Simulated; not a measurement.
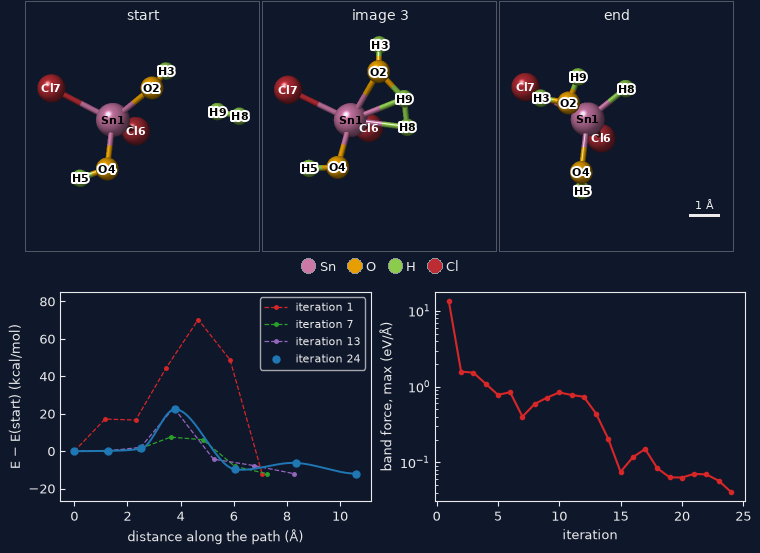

A nudged-elastic-band calculation for SnH4O2Cl2, made up at the start of SnH2O2Cl2 and H2. Images are numbered from 0 (start) to 6 (end). The plot follows the band through its iterations. Style: ball-and-stick. Shown at a tilt.

These are results of RKS PBE/def2-SVP, not measurements. Run with 5 movable images; climbing image; force threshold 0.05 eV/Å; iteration limit 60; starting path through a guess of the saddle point.

Q: Did the band converge, and can the barrier be trusted?

A: The run is converged, with reservations. The band converged in 24 iterations. The largest component of the band force went from 13 to 0.041 eV/Å. The climbing image converged on the top of the path. Its vibrational analysis gives one imaginary mode (1201i cm⁻¹), as a transition state must have. The first iteration put the highest image at 70.4 kcal/mol. The highest point, image 3, lies 22.4 kcal/mol above the start and 34.4 kcal/mol above the end; the end is at −12.0 kcal/mol relative to the start. The profile has 2 maxima (images 3, 5) with a dip at image 4 (−9.7 kcal/mol), so the process runs in steps.

Limits of the set-up: the start holds two separate molecules, 2.5 Å apart at their closest, whose relative position is a soft coordinate and is computed without a dispersion correction.

Wall times: PBE/def2-SVP vibrational analysis, 33 s; PBE/def2-SVP path search (9 atoms), 1.9 min. They ran on 4 threads of Arm Neoverse V2. Launch command: `dft run input.yaml --threads 4 --pin off --max-ram 5120MiB --backend cpu --events-out ev --progress --plain --runs-dir out`. This isn't a like-for-like benchmark. The hosts were shared, and the program was a development build.
